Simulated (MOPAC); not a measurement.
## Energy and gradient calculation, with input and output: C$_{2}$H$_{8}$SSi$_{2}$

System: C$_{2}$H$_{8}$SSi$_{2}$, SMILES C[SiH]([SiH3])C=S.
Method: PM6, closed shell, COSMO solvent chloroform (MOPAC 23.2.5).

The geometry: force field.

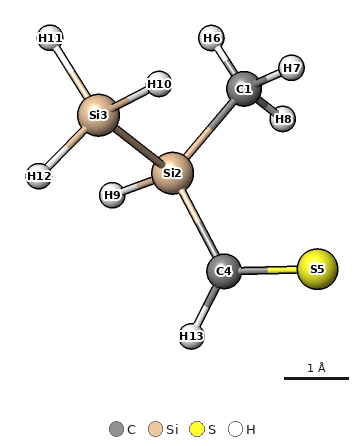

Fig. 1: The structure (ball-and-stick view, seen at a tilt; atoms are numbered from 1 in the order of the input).

Input file (mopac_ase.py):
```python
from ase.calculators.mopac import MOPAC
from ase.io import read

molecule = read("mol.xyz")
pm = MOPAC(label="job", method="PM6", task="1SCF GRADIENTS MULLIK DISP EPS=4.71 THREADS=1 AUX(PRECISION=6)")
molecule.calc = pm
epot = molecule.get_potential_energy()
print("energy / eV: %.6f" % epot)
print("forces (eV/A):")
for sym, f in zip(molecule.get_chemical_symbols(), molecule.get_forces()):
    print(f"{sym:2s} {f[0]:10.5f} {f[1]:10.5f} {f[2]:10.5f}")
print("dipole (e A):", molecule.get_dipole_moment().round(4))
homo, lumo = pm.get_homo_lumo_levels()
print(f"HOMO {homo:.3f} eV, LUMO {lumo:.3f} eV, gap {lumo - homo:.3f} eV")
```

File mol.xyz:
```
13

C     -0.677800    -0.568900     1.574600
Si    -0.535100    -0.196700    -0.247800
Si     1.643300    -0.510800    -0.862400
C     -0.976800     1.521000    -0.806700
S     -0.711300     2.829600     0.127900
H     -0.464300    -1.542800     1.804700
H     -0.063000     0.131300     2.172100
H     -1.723200    -0.348100     1.873400
H     -1.352700    -1.176800    -0.940600
H      2.571500     0.414700    -0.080900
H      2.076800    -1.909100    -0.524300
H      1.860000    -0.269600    -2.291200
H     -1.626900     1.591600    -1.784100
```

Launch command:
```bash
export ASE_MOPAC_COMMAND="mopac PREFIX.mop > /dev/null 2>&1"
python mopac_ase.py
```

Log:
```
energy / eV: 1.291468
forces (eV/A):
C    -0.76402    2.44625   -0.65721
Si    2.02853   -0.51970   -0.01159
Si   -0.79395    0.40631    1.06437
C    -1.33356    1.30811   -0.03480
S    -0.14887   -1.14622   -1.05791
H     0.47922   -1.89429    0.57091
H     0.06797   -0.18694    0.08844
H    -0.03146   -0.12435    0.13715
H    -0.51324   -0.15699   -0.35428
H    -0.18143   -0.18611   -0.22088
H    -0.01630   -0.04329   -0.08932
H     0.12979    0.03135   -0.57419
H     1.07732    0.06587    1.13931
dipole (e A): [-0.2559 -0.4079 -0.1339]
HOMO -8.472 eV, LUMO -1.589 eV, gap 6.883 eV
```

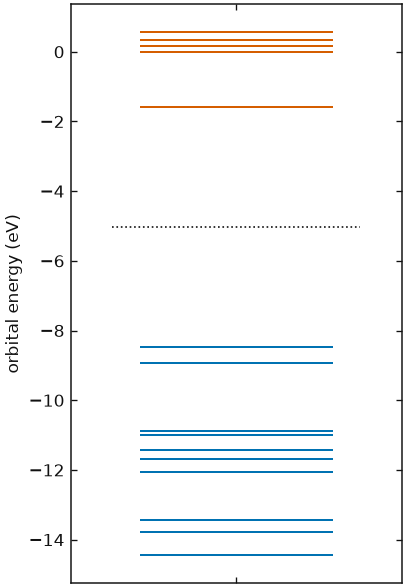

Fig. 2: Orbital energies near the frontier; the dotted line parts filled from empty levels, and levels within 0.02 eV of each other stand side by side. Highest filled −8.47 eV, lowest empty −1.59 eV, 6.88 eV apart.

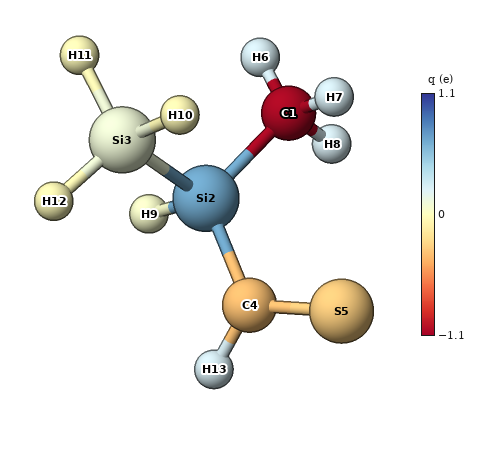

Fig. 3: Mulliken charges, as the colour of each atom (ball-and-stick view, seen at a tilt; atoms are numbered from 1 in the order of the input). By element: C −1.04 to −0.35, Si +0.10 to +0.65, S −0.29 and H −0.04 to +0.24 e.

Results in brief:

- outcome: converged
- total energy: −24.727244 hartree
- dispersion energy: 0.000000 hartree
- heat of formation: 29.78 kcal/mol
- basis functions: 43
- largest force: 2.646 eV/Å
- HOMO: −8.47 eV
- LUMO: −1.59 eV
- dipole moment: 2.40 D
- hardware: 1 thread of Arm Neoverse N1, 60 GiB of memory available, shared host
- wall time: 1 s
- peak memory: 0.12 GiB

Remarks:

MOPAC's energies along a path are heats of formation.
